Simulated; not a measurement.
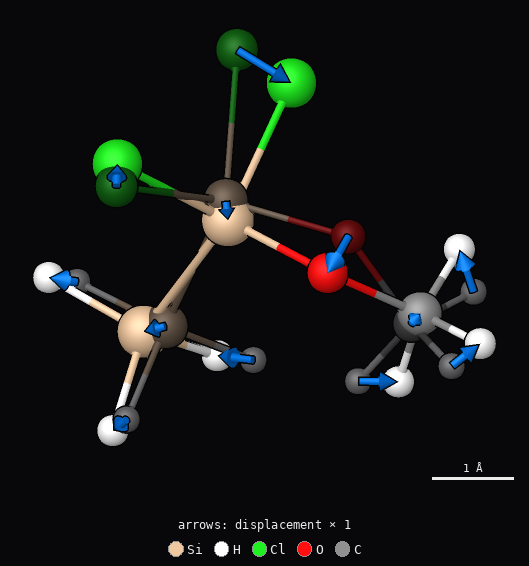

A relaxation of CH6Cl2OSi2. The starting structure is drawn faded, the final one solid; blue arrows show the displacements, at their true length. The two geometries are superimposed by the best rigid fit.

A ball-and-stick model, seen at a tilt.

The run prepares the start of a later molecular dynamics calculation, from a guessed geometry.

The calculation used an electronic-structure code, RKS B3LYP/STO-3G.

Input file:
```yaml
crystal:
  periodic: [false, false, false]
  atoms:
    - { symbol: Si, position_ang: [0.0, 0.0, 0.0] }
    - { symbol: Si, position_ang: [0.0, 0.0, 2.22] }
    - { symbol: H, position_ang: [-1.3148, -0.4067, 2.7074] }
    - { symbol: H, position_ang: [1.0096, -0.9353, 2.7074] }
    - { symbol: H, position_ang: [0.3052, 1.342, 2.7074] }
    - { symbol: Cl, position_ang: [2.0086, 0.0, -0.7093] }
    - { symbol: Cl, position_ang: [-1.0032, 1.7381, -0.7093] }
    - { symbol: O, position_ang: [-0.7913, -1.3709, -0.5594] }
    - { symbol: C, position_ang: [-1.5365, -2.2685, 0.2501] }
    - { symbol: H, position_ang: [-1.2251, -2.1576, 1.3097] }
    - { symbol: H, position_ang: [-2.6187, -2.04, 0.1571] }
    - { symbol: H, position_ang: [-1.349, -3.3106, -0.083] }
basis:
  gaussian: { orbitals: STO-3G }
hamiltonian:
  xc: b3lyp
relax:
  f_tol: 0.02
  max_steps: 40
output:
  orbitals: {}
```

Run as
```bash
dft run input.yaml --threads 1 --pin off --max-ram 2048MiB --backend cpu --events-out ev --progress --plain --runs-dir out
```

> What did the optimiser do to the structure, and how much energy did it gain?

The largest move after the best rigid fit is that of Cl7, 0.79 Å. By element the largest moves are Cl 0.79 Å, O 0.65 Å, H 0.59 Å, Si 0.30 Å, C 0.21 Å. Among the contacts that change: Si1–Si2 2.220 → 2.288 Å, O8–C9 1.420 → 1.470 Å, Si1–O8 1.679 → 1.704 Å, Si2–H3 1.460 → 1.444 Å. Among the angles between lasting bonds that change: Si1–O8–C9 125.0° → 113.0°, Si2–Si1–O8 109.5° → 118.5°, Cl6–Si1–O8 109.5° → 101.4°. Among other motions, groups turn about Si1–O8 by about 50°, O8–C9 by about 40°, Si1–Si2 by about 25°. After 15 accepted moves (16 points after the start) the energy has fallen by 40.9 kJ/mol. The largest force component goes from 2.4 to 0.017 eV/Å. The line search rejected the trial step at point 9 of the run, counted from 0.

Limits of the set-up: STO-3G is a minimal basis, so the numbers are rough.

Timing: the B3LYP/STO-3G relaxation behind this (12 atoms in its input) took 77 s on one thread of Arm Neoverse V1, with a peak memory of 0.16 GiB. The host was shared, and the program was a development build.
